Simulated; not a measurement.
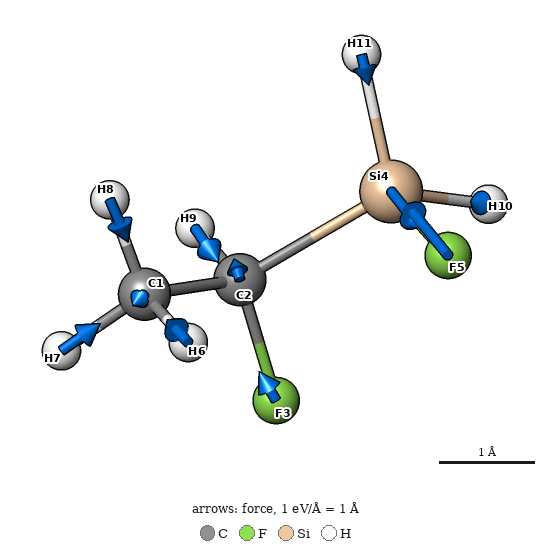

Starting geometry of C₂H₆F₂Si with the computed forces as blue arrows. A ball-and-stick model, seen from a free direction.

The start comes from PBE-D4/def2-SVP.

The calculation used RKS PBE0-D4/def2-TZVP.

The input:
```yaml
crystal:
  periodic: [false, false, false]
  atoms:
    - {symbol: C, position_ang: [-0.901375, -0.278941, 1.071175]}
    - {symbol: C, position_ang: [0.476773, -0.304071, 0.428058]}
    - {symbol: F, position_ang: [1.370375, 0.466916, 1.196273]}
    - {symbol: Si, position_ang: [0.524706, 0.377184, -1.351748]}
    - {symbol: F, position_ang: [-0.223333, 1.839506, -1.370718]}
    - {symbol: H, position_ang: [-1.319203, 0.747380, 1.069014]}
    - {symbol: H, position_ang: [-0.847966, -0.633927, 2.120316]}
    - {symbol: H, position_ang: [-1.600145, -0.938858, 0.516993]}
    - {symbol: H, position_ang: [0.869511, -1.350892, 0.411229]}
    - {symbol: H, position_ang: [1.945071, 0.559284, -1.795542]}
    - {symbol: H, position_ang: [-0.229112, -0.540581, -2.274350]}
basis:
  gaussian: {orbitals: def2-TZVP}
hamiltonian: {xc: pbe0, dispersion: d4}
relax: {f_tol: 0.005, max_steps: 150}
```

Launched with:
```bash
dft run in.yaml --threads 4 --pin off --events-out ev --progress --plain --max-ram 10444MiB
```

What follows when this structure is relaxed?

Answer. It isn't relaxed: the largest force vector, on F5, is 1.28 eV/Å. The final displacements follow the starting forces only in part (cosine between the two patterns 0.56). The largest moves after the best rigid fit, 0.047 Å, are those of F5 and H8. Largest moves by element: F 0.047 Å, H 0.047 Å, C 0.014 Å, Si 0.012 Å. Among the contacts that change: Si4–F5 1.643 → 1.600 Å, C2–H9 1.118 → 1.099 Å, Si4–H11 1.504 → 1.485 Å, Si4–H10 1.499 → 1.481 Å. The energy falls by 1.44 kcal/mol in 6 geometry steps. The largest force component goes from 1.1 to 0.0019 eV/Å.

Cost: the PBE0-D4/def2-TZVP relaxation behind this (11 atoms in its input) took 19 s of wall time on 4 threads of Arm Neoverse V2. The host was shared, so the time is rough. The program was a development build.
